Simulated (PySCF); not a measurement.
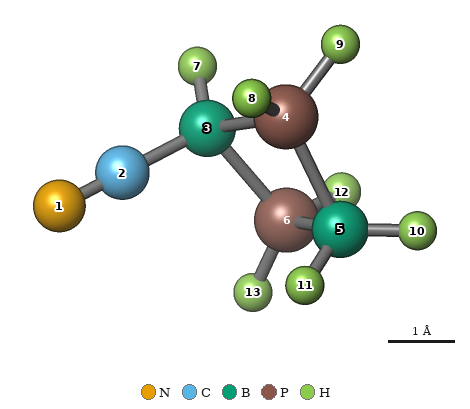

Fig. 1: The structure as given in the input (ball-and-stick view, seen at a tilt; atoms are numbered from 1 in the order of the input).

CH7B2NP2: NMR shielding calculation

The run: NMR shielding calculation of CH7B2NP2. Method and program: GIAO PBE0/pcseg-1 NMR shielding, non-relativistic, gas phase (PySCF 2.14.0).

The geometry comes from this level: GFN2-xTB. Figures and captions count atoms from 1; the log counts them from 0 in places.

## Log
```
coarse grid: 11912 points
cycle   1  E = -828.8769841192  dE =  7.438e-01  |g| = 4.174e-01  |ddm| = 3.783e+00
cycle   2  E = -828.8235955551  dE =  5.339e-02  |g| = 6.571e-01  |ddm| = 1.318e+00
cycle   3  E = -828.9297675263  dE = -1.062e-01  |g| = 1.738e-01  |ddm| = 7.006e-01
cycle   4  E = -828.9371494499  dE = -7.382e-03  |g| = 3.911e-02  |ddm| = 1.969e-01
cycle   5  E = -828.9375231817  dE = -3.737e-04  |g| = 8.677e-03  |ddm| = 5.267e-02
cycle   6  E = -828.9375464584  dE = -2.328e-05  |g| = 1.861e-03  |ddm| = 1.795e-02
cycle   7  E = -828.9375476339  dE = -1.176e-06  |g| = 2.912e-04  |ddm| = 3.490e-03
final grid: 106072 points
cycle   8  E = -828.9713654666  dE = -2.581e-05  |g| = 6.076e-03  |ddm| = 3.227e-02
cycle   9  E = -828.9713655151  dE = -4.847e-08  |g| = 6.086e-03  |ddm| = 1.710e-02
cycle  10  E = -828.9713775785  dE = -1.206e-05  |g| = 7.600e-04  |ddm| = 9.127e-03
cycle  11  E = -828.9713776936  dE = -1.151e-07  |g| = 3.588e-04  |ddm| = 9.149e-04
cycle  12  E = -828.9713777213  dE = -2.774e-08  |g| = 8.732e-05  |ddm| = 3.853e-04
cycle  13  E = -828.9713777234  dE = -2.108e-09  |g| = 1.623e-05  |ddm| = 1.336e-04
cycle  14  E = -828.9713777235  dE = -8.185e-11  |g| = 4.141e-06  |ddm| = 3.548e-05
```

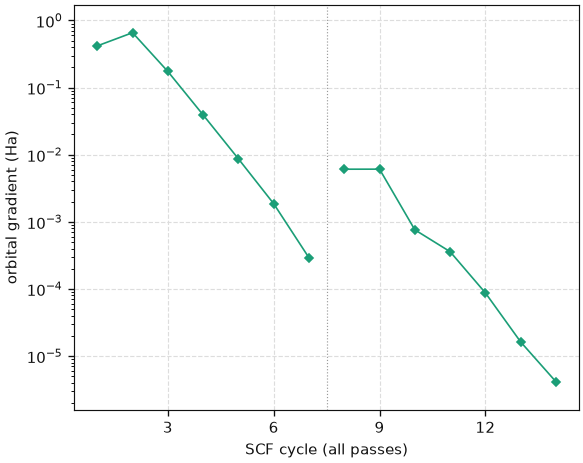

Fig. 2: Convergence of the self-consistent field: orbital gradient against the SCF cycle. The dotted line marks the change from a coarse to the final integration grid. The first 7 cycles use a coarse grid, the final grid takes over at cycle 8, and the field converges after 14 cycles in all.

```
converged SCF energy = -828.9713777235

GIAO shielding tensors (ppm)
atom      isotropic    diamagn.    paramagn.     s11        s22        s33       span
  0 N      -53.390     336.455    -389.845   -220.068   -211.529    271.428    491.496
  1 C       71.746     263.143    -191.397    -40.380    -35.529    291.146    331.527
  2 B      142.826     193.724     -50.898    120.240    153.542    154.697     34.458
  3 P      465.530     968.804    -503.274    354.516    509.391    532.684    178.168
  4 B      144.064     195.613     -51.550    116.650    154.050    161.491     44.841
  5 P      465.445     968.816    -503.370    354.560    509.454    532.323    177.763
  6 H       28.935      27.761       1.175     26.416     26.829     33.561      7.145
  7 H       27.869      29.657      -1.788     23.341     24.797     35.469     12.128
  8 H       28.019      29.971      -1.952     23.956     25.475     34.626     10.670
  9 H       29.327      28.657       0.670     24.958     28.104     34.919      9.960
 10 H       28.432      29.454      -1.021     25.462     27.690     32.145      6.682
 11 H       28.019      29.982      -1.964     23.957     25.478     34.620     10.663
 12 H       27.870      29.666      -1.795     23.342     24.798     35.471     12.130
```

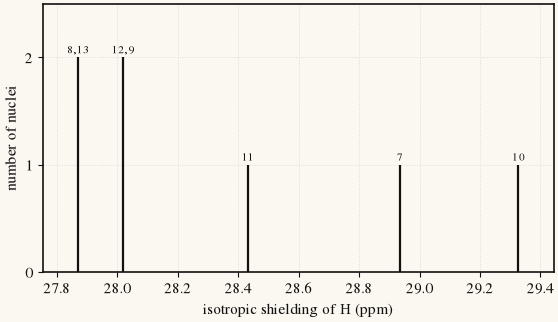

Fig. 3: Isotropic shieldings of the hydrogen nuclei in this fixed geometry, labelled by atom number; shielding grows to the right, so chemical shift grows to the left. The least shielded is H8 (27.9 ppm), the most shielded H10 (29.3 ppm).

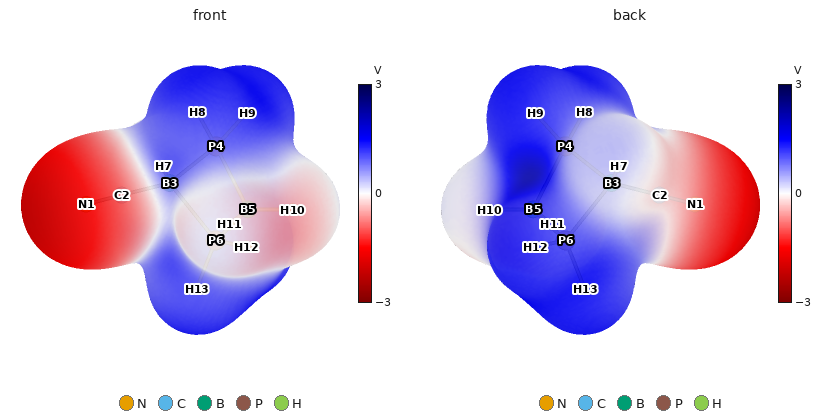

Fig. 4: The molecular electrostatic potential painted on the density surface at 0.002 e/bohr³, seen at a tilt and from behind; the colour scale runs from red (negative) to blue (positive). A positive charge is drawn to the negative regions and a negative charge to the positive ones. Its dipole moment is 4.75 D.

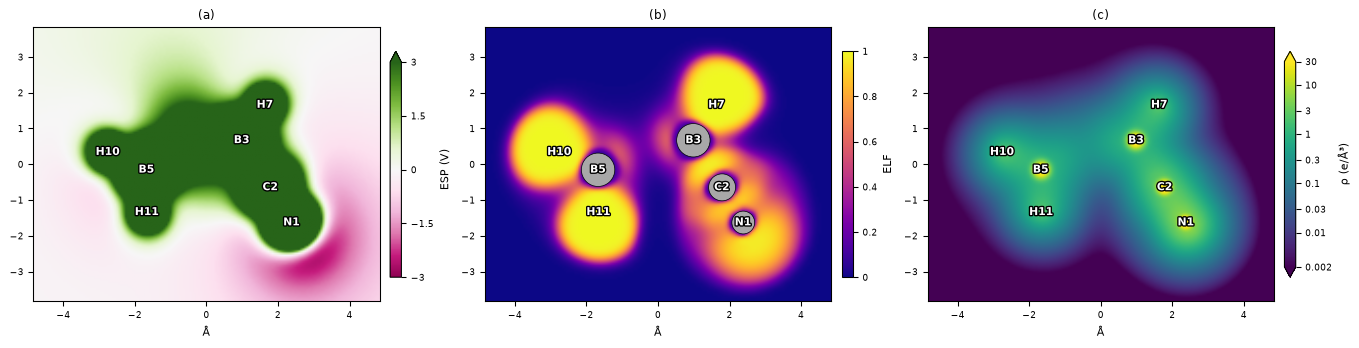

Fig. 5: (a) electrostatic potential; (b) electron localisation function; (c) total electron density on the plane of atoms C2, B3 and H7. Grey discs, where drawn, cover atomic cores. Atoms in the plane: N, C, B and H. C–N (1.15 Å): ρ is about 3.6 e/Å³ halfway; the ELF peaks at about 0.85 between the atoms; a double or triple bond. C–B (1.54 Å): ρ at the midpoint is about 1.4 e/Å³; the ELF peaks at about 0.95 between the atoms (localised, shared-pair bonding). B–H (1.18 Å): ρ at the midpoint is about 1.2 e/Å³; the ELF climbs to about 1 towards the hydrogen, as it does in any bond to H; a covalent bond by its length.

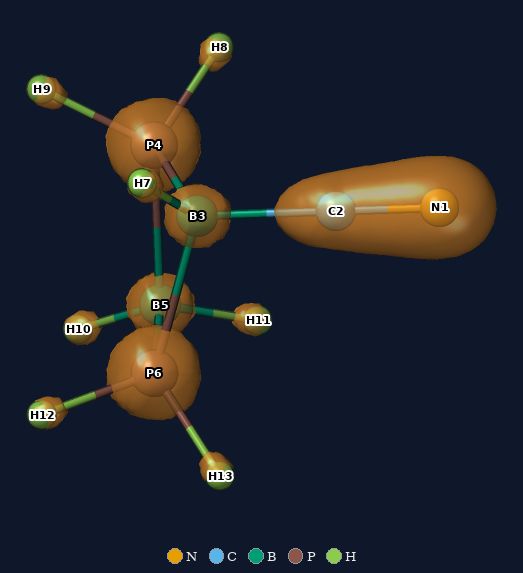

Fig. 6: Isosurface of the electron density at 1.5 e/Å³ (orange), seen at an oblique angle. At this value the surface falls into twelve separate pieces. It is pinched off along the C–B (1.54 Å), B–P (1.96 Å) and B–H (1.18 Å) contacts. On the grid the lowest density along these lines, outside the cores, is 3.3 e/Å³ (C–N, 1.15 Å), 1.1 e/Å³ (C–B, 1.54 Å), 0.81 e/Å³ (B–P, 1.96 Å) and 1.2 e/Å³ (B–H, 1.18 Å).

The run was set up as follows.

## Input file
```
{"job": {"kind": "nmr", "xc": "PBE0", "basis": "pcseg-1", "pop": false}, "charge": 0, "multiplicity": 1}
N     -2.257458    -1.089179     1.908835
C     -1.757066    -0.801378     0.916358
B     -1.076651    -0.413711    -0.411569
P     -0.276924     1.363907    -0.189845
B      1.420110     0.561211     0.358351
P      0.752670    -1.120655    -0.383083
H     -1.723948    -0.606202    -1.382921
H     -0.922461     2.322334     0.581247
H     -0.244178     2.094583    -1.371209
H      2.388210     1.000932    -0.155254
H      1.453619     0.483862     1.541779
H      1.228337    -1.448341    -1.646637
H      1.011353    -2.346876     0.216219
```

The first line tells a small driver script what to run in PySCF; the rest is the geometry in Å.

Launched with:
```bash
OMP_NUM_THREADS=1 python <driver script> task.json out
```

## Key numbers

```csv
quantity,value
outcome,converged
total energy,−828.971378 hartree
HOMO,−8.21 eV
LUMO,−0.84 eV
dipole moment,4.75 D
"isotropic shielding, N",−53.4 ppm
"isotropic shielding, C",71.7 ppm
"isotropic shielding, B",142.8 to 144.1 ppm
"isotropic shielding, P",465.4 to 465.5 ppm
"isotropic shielding, H",27.9 to 29.3 ppm
hardware,"1 CPU thread, shared host"
wall time,16 s
peak memory,0.64 GiB
```

## Remarks

Settings chosen away from the usual ones: PBE0/pcseg-1.

Hardware used: one thread of Arm Neoverse V1. The machine was shared with other jobs.
